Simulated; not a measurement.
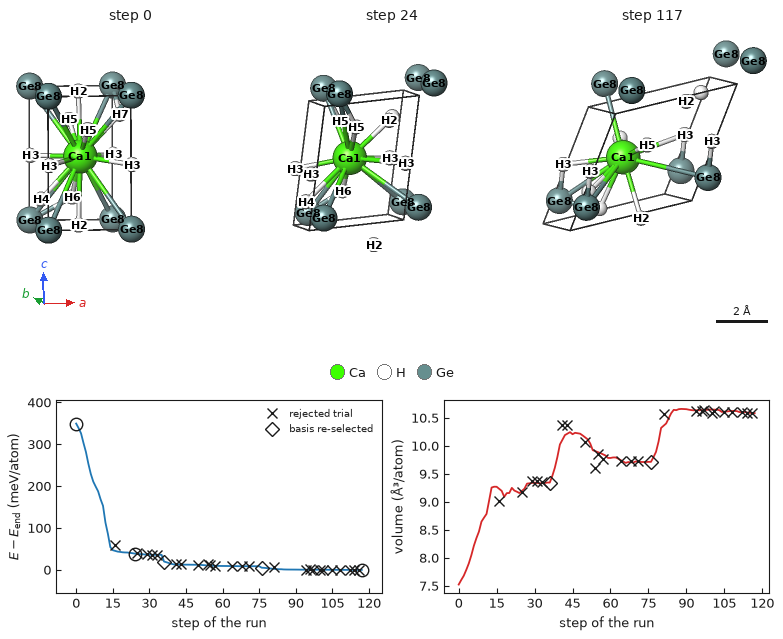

Frames of a relaxation of solid CaGeH₆ (built on the TaNbAl6-123 type type), marked on the history of the run. The picture is a ball-and-stick view of the cell of the calculation, seen slightly off an axis.

Case: shaken.

The calculation used DFT, PBEsol, plane waves, PAW. (plane-wave cutoff 420 eV; k-point mesh 6 × 6 × 4; occupations fermi dirac; smearing width 0.05 eV; no spin polarisation; cell and atoms relaxed; force threshold 0.01 eV/Å; at most 120 steps)

**Describe the path.**

The run was cut off at its time limit before the relaxation converged, so the last structure is only a point on the way. The energy falls by 350 meV per atom in 90 accepted moves (117 points after the start). Largest force component: 0.6 eV/Å at the start, 0.0028 eV/Å at the end. The pressure goes from 1.70 to 0.00 GPa. The line search rejected the trial steps at points 16, 25, 29, 31, 33, 41, 43, 50 and more of the run. At 2 points the geometry stayed and the basis and grid were re-selected for the new cell (energy shift of 16.1 meV per atom at most each time). The largest move relative to the cell is that of H5, 1.34 Å along [0 3 −2]. By element the largest moves are H 1.34 Å, Ge 1.09 Å, Ca 1.08 Å. The volume changes by +40.7 %, with a 3.369 → 5.010 Å (+48.7 %), b 3.361 → 4.097 Å (+21.9 %), c 5.318 → 4.964 Å (−6.7 %), α 89.6° → 97.2°, β 91.0° → 56.9°, γ 88.8° → 94.0°. Some distances before and after: Ca1–Ge8 3.508 → 6.865 Å, Ca1–Ge8 (another image) 3.520 → 5.933 Å, Ca1–H3 2.401 → 4.536 Å, Ca1–H7 2.286 → 4.207 Å. Bonds break: Ca1–H3 (2.40 → 3.94 Å), Ca1–H3 (2.40 → 4.54 Å), Ca1–H4 (2.44 → 3.50 Å). Bond angles that change, for instance: Ca1–Ge8–Ca1 56.2° → 106.8°, Ca1–Ge8–H6 93.7° → 134.3°, Ca1–H5–Ca1 105.8° → 139.9°. The space group stays P1 (No. 1). From step 0 to 24: H2 moves most (1.37 Å), volume +21.7 %, energy −311 meV per atom. From step 24 to 117: H6 moves most (1.25 Å), volume +15.6 %, energy −39.0 meV per atom.

Cost: the PBEsol relaxation behind this (8 atoms in its input) was stopped at its time limit after 15 min of wall time on 4 threads of Intel Xeon at 2.5 GHz (Skylake/Cascade Lake), with a peak memory of 0.54 GiB. Command: `dft run input.yaml --threads 4 --pin off --max-ram 4608MiB --backend cpu --events-out ev --progress --plain --runs-dir out`. The host was shared with other jobs. The program was a development build.
